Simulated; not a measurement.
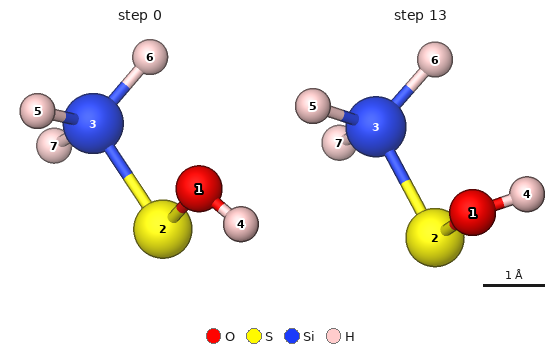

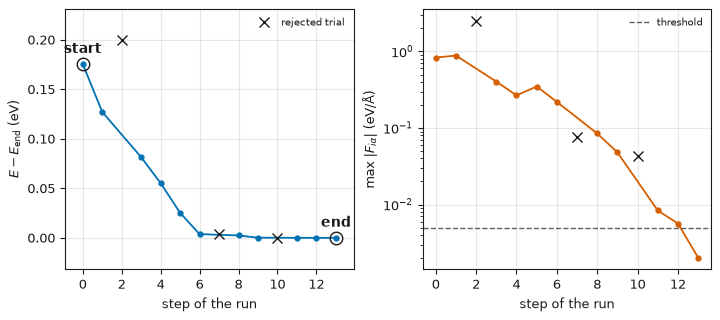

First and last geometry of a relaxation of SiH4SO, with the history of the run. A ball-and-stick model, seen from a free direction.

The calculation used RKS PBE0-D4/def2-TZVP.

Input file:
```yaml
crystal:
  periodic: [false, false, false]
  atoms:
    - {symbol: O, position_ang: [-1.576900, -0.796260, -0.178390]}
    - {symbol: S, position_ang: [-0.103150, -1.220440, 0.542580]}
    - {symbol: Si, position_ang: [0.843730, 0.617510, -0.042350]}
    - {symbol: H, position_ang: [-2.224030, -1.446660, 0.110450]}
    - {symbol: H, position_ang: [0.778210, 0.683980, -1.495530]}
    - {symbol: H, position_ang: [0.090010, 1.696060, 0.583390]}
    - {symbol: H, position_ang: [2.192130, 0.465800, 0.479850]}
basis:
  gaussian: {orbitals: def2-TZVP}
hamiltonian: {xc: pbe0, dispersion: d4}
relax: {f_tol: 0.005, max_steps: 200}
```

Command:
```bash
dft run in.yaml --threads 2 --pin off --events-out ev --progress --plain --max-ram 4352MiB
```

> Did the run converge, and what did it change?

It converged. The energy falls by 0.176 eV in 10 accepted moves (13 points after the start). The largest force component goes from 0.83 to 0.002 eV/Å. The line search rejected the trial steps at points 2, 7, 10 of the run, counted from 0. The largest move after the best rigid fit is that of H4, 0.59 Å. Largest moves by element: H 0.59 Å, O 0.43 Å, S 0.21 Å, Si 0.09 Å. Among the contacts that change: Si3–H7 1.454 → 1.486 Å, Si3–H6 1.457 → 1.486 Å, Si3–H5 1.456 → 1.484 Å, O1–S2 1.695 → 1.677 Å. Among the angles between lasting bonds that change: O1–S2–Si3 93.1° → 99.5°, S2–Si3–H5 106.9° → 111.4°, H5–Si3–H7 113.9° → 110.8°. Among other motions, groups turn about O1–S2 by about 75°. The run took 52 s on 2 threads of Arm Neoverse N1 (shared host).
